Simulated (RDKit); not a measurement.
**Geometry relaxation, with input and output: C$_{3}$H$_{5}$ClOSi**

System: C$_{3}$H$_{5}$ClOSi, SMILES C=C(C=O)[SiH2]Cl.
Method: UFF (RDKit 2026.09.1).

The geometry comes from this level: GFN2-xTB.

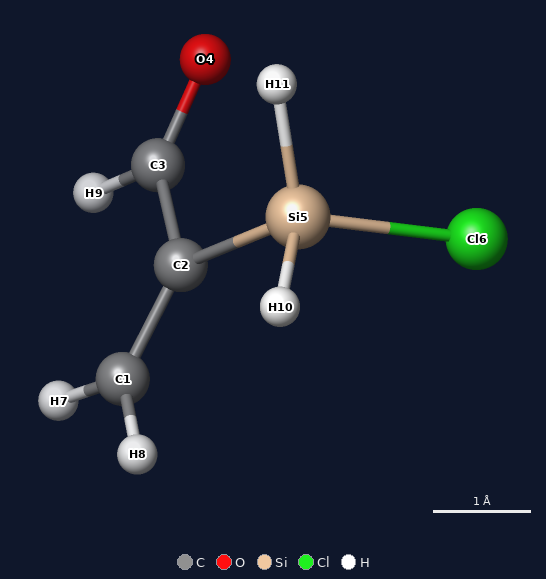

The input geometry (ball-and-stick view, seen at a tilt; atoms are numbered from 1 in the order of the input). Bond lengths as drawn: Cl–Si 2.01 Å, C–C 1.33 to 1.46 Å, C–H 1.08 to 1.11 Å, C–O 1.21 Å, C–Si 1.90 Å and H–Si 1.45 to 1.46 Å.

Input file (ff.py):
```python
# UFF minimise with RDKit
import json
import numpy as np
from rdkit import Chem
from rdkit.Chem import AllChem
from rdkit.Chem import rdDetermineBonds

molecule = Chem.MolFromXYZFile("mol.xyz")
rdDetermineBonds.DetermineBonds(molecule, charge=0)
print("perceived SMILES:", Chem.MolToSmiles(Chem.RemoveHs(molecule)))
symbols = [a.GetSymbol() for a in molecule.GetAtoms()]
start = molecule.GetConformer().GetPositions().copy()

ff = AllChem.UFFGetMoleculeForceField(molecule)
e0 = ff.CalcEnergy()
print(f"start   E = {e0:.5f} kcal/mol")
path, flag, n = [], 1, 0
while flag and n < 2000:
    flag = ff.Minimize(maxIts=50, forceTol=0.0001)
    n += 50
    path.append((n, ff.CalcEnergy(), molecule.GetConformer().GetPositions().tolist()))
    print(f"{n:5d}   E = {path[-1][1]:.5f} kcal/mol")
print("converged" if flag == 0 else "iteration limit reached")
final = molecule.GetConformer().GetPositions()
for a, p in zip(symbols, final):
    print(f"{a:<2} {p[0]:11.5f} {p[1]:11.5f} {p[2]:11.5f}")
print(f"energy gained {e0 - path[-1][1]:.4f} kcal/mol")
json.dump(dict(symbols=symbols, start=start.tolist(), start_energy=e0, energy=path[-1][1], final=final.tolist(), path=path, success=flag == 0), open("results.json", "w"))
```

File mol.xyz:
```
11

C      0.625940    -0.945680    -1.159890
C      0.096190    -0.341000    -0.097690
C     -0.566130    -1.132620     0.940020
O     -1.039070    -0.650490     1.938040
Si     0.081620     1.533340     0.218680
Cl    -1.719970     2.221730    -0.348160
H      0.582540    -2.018290    -1.287160
H      1.121850    -0.393160    -1.940480
H     -0.608220    -2.224190     0.753550
H      1.105830     2.127500    -0.640480
H      0.319420     1.822850     1.623570
```

Run as:
```bash
python ff.py
```

The program's output:
```
perceived SMILES: C=C(C=O)[SiH2]Cl
start   E = 10.76945 kcal/mol
   50   E = 2.72381 kcal/mol
converged
C      0.59266    -0.89077    -1.15306
C      0.08226    -0.35060    -0.04656
C     -0.54770    -1.20789     0.97264
O     -1.06085    -0.71017     2.00963
Si     0.10570     1.49205     0.15940
Cl    -1.71885     2.28458    -0.49255
H      0.57407    -1.96227    -1.31067
H      1.03908    -0.27199    -1.92166
H     -0.57604    -2.28222     0.83938
H      1.20179     2.06994    -0.63294
H      0.30789     1.82933     1.57638
energy gained 8.0456 kcal/mol
```

Key numbers:

| quantity | value |
| --- | --- |
| outcome | converged |
| total energy | 0.004341 hartree |
| hardware | 1 thread of Arm Neoverse V1, 24 GiB of memory available, shared host |
| peak memory | 0.076 GiB |

Timing: the RDKit run behind this (11 atoms in its input) took 0.2 s (wall time) on one thread of Arm Neoverse V1. The machine was shared with other jobs, which can slow a run.
